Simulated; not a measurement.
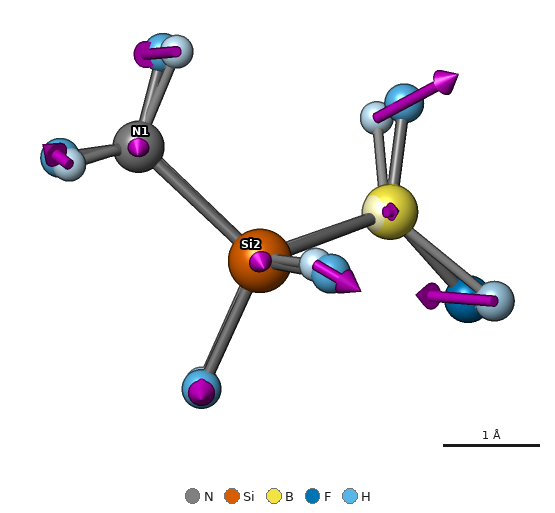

A relaxation of BSiNH₅F. The starting structure is drawn faded, the final one solid; purple arrows show the displacements, magnified 3 times. The two geometries are superimposed by the best rigid fit.

A ball-and-stick model, seen from a free direction.

The run was meant to prepare an end point of a later path (inversion) calculation, from a guessed geometry; whether the relaxed structure still is that end point isn't judged here.

These are results of an electronic-structure code, RKS B3LYP/def2-SVP, not measurements. (no spin polarisation; force threshold 0.015 eV/Å; at most 40 steps)

Describe the change and its energy.

Answer. An H atom moves most after the best rigid fit: 0.42 Å. By element the largest moves are H 0.42 Å, F 0.40 Å, Si 0.10 Å, N 0.09 Å, B 0.06 Å. Some distances before and after: B–F 1.496 → 1.327 Å, B–Si 1.919 → 2.039 Å, H–Si 1.431 → 1.509 Å, H–N 1.087 → 1.016 Å. Among the angles between lasting bonds that change: Si–N–H 109.0° → 119.8°, Si–N–H 110.0° → 118.7°, H–N–H 102.7° → 109.9°. Among other motions, groups turn about B–Si by about 20°. Over 13 accepted moves (15 points after the start) the energy falls by 82.1 kJ/mol. The largest force component goes from 3.3 to 0.011 eV/Å. The line search rejected the trial steps at points 8, 12 of the run, counted from 0.

Cost: the B3LYP/def2-SVP relaxation behind this (9 atoms in its input) took 70 s of wall time on one thread of Intel Xeon at 2.7 GHz, with a peak memory of 0.17 GiB. The command was `dft run input.yaml --threads 1 --pin off --max-ram 2048MiB --backend cpu --events-out ev --progress --plain --runs-dir out`. The host was shared, so the time is rough. The program was a development build.
